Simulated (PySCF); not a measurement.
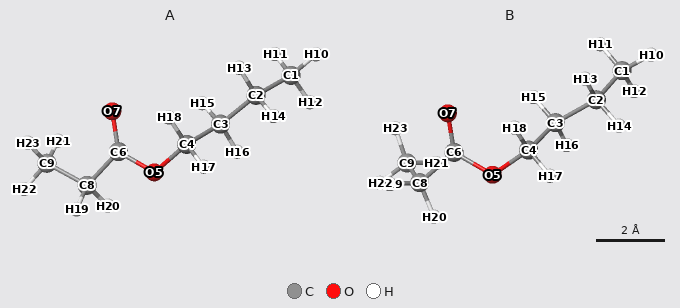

Two geometries of C7H14O2, drawn at one scale. One is the start of a relaxation, the other its converged end. Style: ball-and-stick. Shown from a free direction.

All numbers below come from PySCF, PBE0-D3(BJ)/def2-SVP geometry optimisation, gas phase. 

### Which geometry has the lower energy?

Structure A is the relaxed one. The start comes from GFN2-xTB. The energy falls by 0.097 eV in 13 geometry steps. The largest force component goes from 0.85 to 0.011 eV/Å. The largest move after the best rigid fit is that of H21, 1.31 Å. Largest moves by element: H 1.31 Å, C 0.67 Å, O 0.65 Å. Some distances before and after: C1–H10 1.087 → 1.100 Å, C6–C8 1.513 → 1.506 Å, C4–H18 1.095 → 1.101 Å. Bond angles that change, for instance: H19–C8–H20 109.4° → 105.0°, C6–C8–C9 109.9° → 113.0°, C9–C8–H19 109.5° → 111.8°. Among other motions, groups turn about C6–C8 by about 60°. The run took of the order of 11 core-minutes on a shared host.
